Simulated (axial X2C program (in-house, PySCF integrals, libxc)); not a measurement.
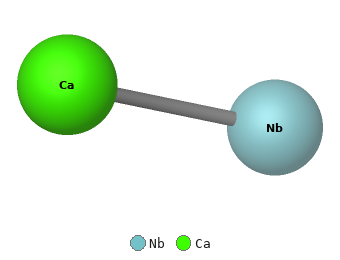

Figure 1. The molecule at the reference distance of 3.169 Å.

# Relativistic diatomic calculation, with input and output: NbCa

NbCa, single determinant with Ω = 1/2. Computed at this level: PBE0, two-component X2C with atomic mean-field Coulomb and Gaunt terms, Nb dyall-cv3z, Ca dyall-cv3z (cores contracted) (axial X2C program (in-house, PySCF integrals, libxc)).

### The input
```
{"zs": [41, 20], "q": 0, "bas": ["dyall-cv3z", "dyall-cv3z"], "levels": ["PBE0", "HF", "BP86"], "cc": true, "r0": 3.18, "thr": -1.0, "nmax": 90, "npts": 10, "nst": 2, "ntry": 6}
```

The line is the task of a batch: nuclear charges, charge, bases, the levels to run, a first guess of the distance and further settings. This report covers PBE0 with spin-orbit coupling. The log is that of the reference distance 3.169 Å.

The run was one of a batch that the task file lists, launched with:
```bash
python <driver script> task.json out
```

### Log
```
two-component X2C + atomic mean field  PBE0
basis functions 259  fitting functions 1044  grid points 5807
iter        total energy     max residual
   1      -4497.613596676     2.87e+00
   2      -4497.760040897     3.38e-03
   3      -4497.760055806     2.14e-03
   4      -4497.760173852     2.50e-04
   5      -4497.760174664     2.04e-04
   6      -4497.760175953     9.93e-05
   7      -4497.760176252     8.82e-06
   8      -4497.760176257     4.98e-06
   9      -4497.760176260     1.51e-06
  10      -4497.760176261     5.57e-07
converged
one-electron -6471.80151761  Coulomb 1994.69758577  exact exchange -38.30080278  xc functional -117.40326219  nuclear repulsion 136.92815177  atomic mean-field constant -1.88033122
```

### The points of the curve

```tsv
R (Å)	E (hartree)	dipole (D; origin at the first atom, positive when the second is positive)	highest filled (eV)	lowest empty (eV)
2.979	−4497.758760	0.14	−3.72	−2.48
3.074	−4497.759890	0.17	−3.75	−2.41
3.169	−4497.760176	0.20	−3.78	−2.35
3.280	−4497.759713	0.25	−3.81	−2.29
3.391	−4497.758626	0.30	−3.85	−2.25
```

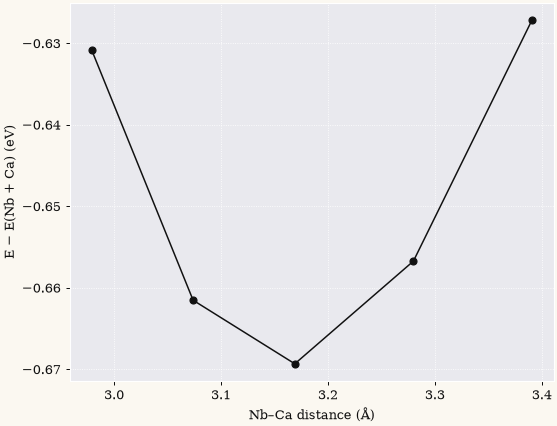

Figure 2. Energy at 5 bond lengths, for one set of occupations held fixed; the line joins the points. A polynomial of degree 3 through 5 points gives rₑ = 3.160 Å, ωₑ = 138.5 cm⁻¹ and Bₑ = 0.06043 cm⁻¹. The minimum lies 0.67 eV below Nb + Ca, each computed as one determinant at the same level.

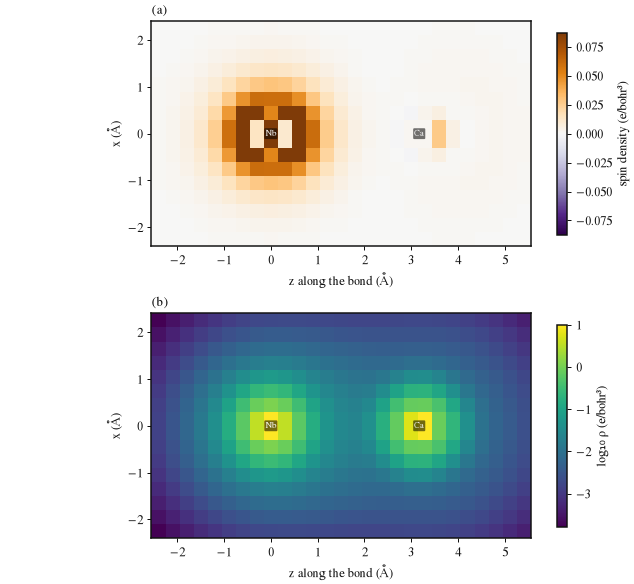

Figure 3. (a) spin density; (b) electron density on a logarithmic scale, in a plane that holds the axis, at 3.17 Å, on points 0.3 Å apart (one half computed, the other mirrored); the structure near the nuclei is finer than these points.

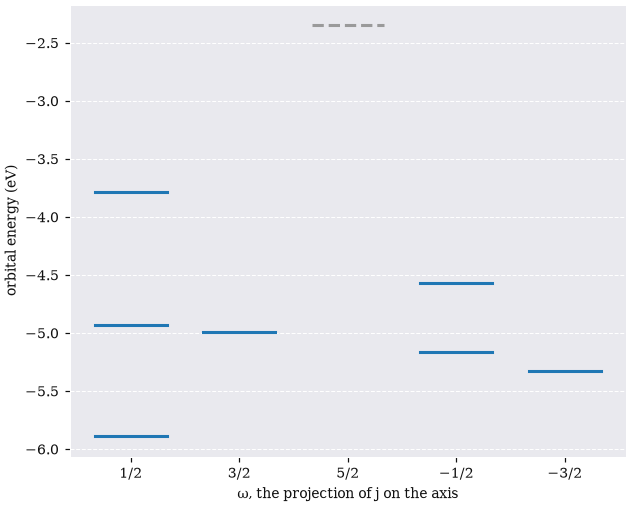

Figure 4. Orbital energies near the frontier at 3.17 Å, filled (solid) and empty (dashed). The highest filled spinor (1/2; 38 % Ca s, 26 % Ca p) lies at −3.78 eV, the lowest empty one (5/2; 98 % Nb d) at −2.35 eV.

### Results in brief

- outcome: converged
- bond length rₑ: 3.160 Å
- ωₑ: 138.5 cm⁻¹
- energy at the minimum: −4497.76018 hartree
- depth below the fragments: 0.67 eV
- hardware: 1 thread of Intel Xeon (Sapphire Rapids), 10 GiB of memory available, shared host
- wall time: 8.6 s

### Notes

Caveats: 5 of the 10 points asked for were kept.
